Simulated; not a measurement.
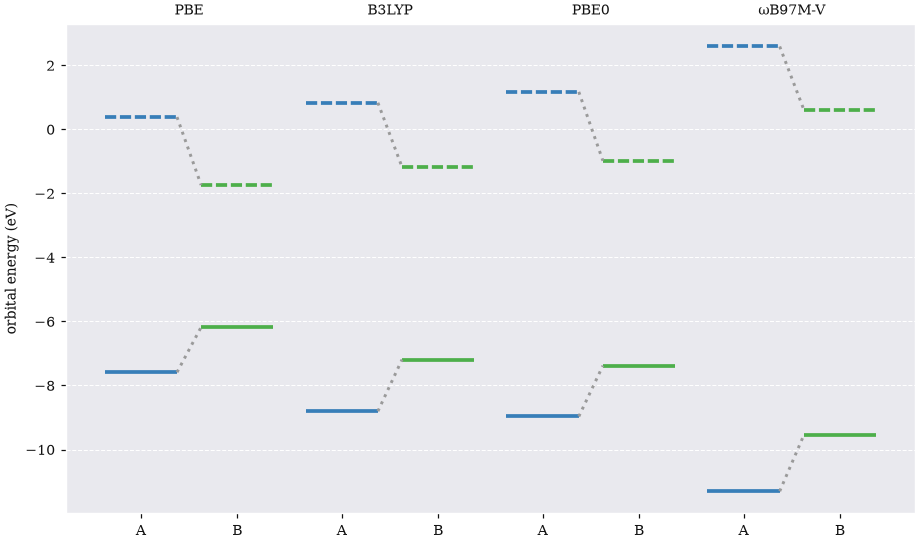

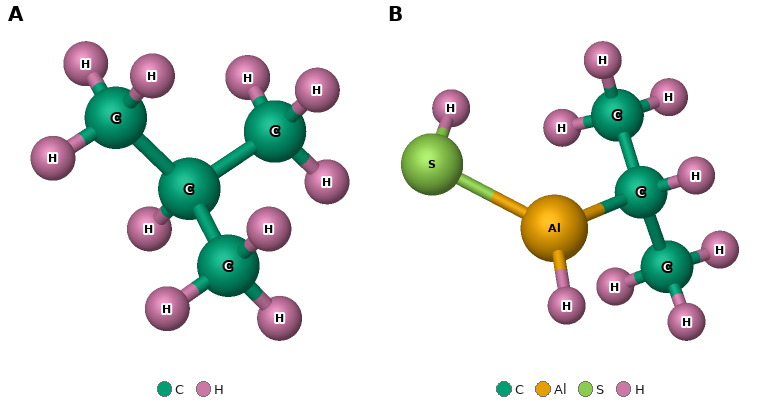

One change: A, C₄H₁₀ (SMILES CC(C)C), becomes B, C₃H₉AlS (SMILES C[CH](C)[AlH][SH]). CH₃ on C is replaced by AlH₂S (bound through Al). HOMO (solid) and LUMO (dashed) computed in def2-TZVPP at PBE0-D4/def2-TZVP geometries, both minima by their frequencies, gas phase. Empty levels above zero depend strongly on the basis.

### What does the change do to HOMO and LUMO?

PBE: the HOMO rises by 1.41 eV, the LUMO falls by 2.12 eV, and the separation goes from 7.97 to 4.44 eV. B3LYP: the HOMO rises by 1.61 eV, the LUMO falls by 2.01 eV, and the separation goes from 9.63 to 6.01 eV. PBE0: the HOMO rises by 1.59 eV, the LUMO falls by 2.15 eV, and the separation goes from 10.14 to 6.40 eV. ωB97M-V: the HOMO rises by 1.75 eV, the LUMO falls by 1.97 eV, and the separation goes from 13.89 to 10.17 eV.

### Do the functionals agree on the effect?

They agree on the direction for both levels; the HOMO shift lies between 1.41 and 1.75 eV and the LUMO shift between −2.15 and −1.97 eV, while the separations themselves differ by up to 5.9 eV between functionals.

Note: one conformer of each flexible molecule.
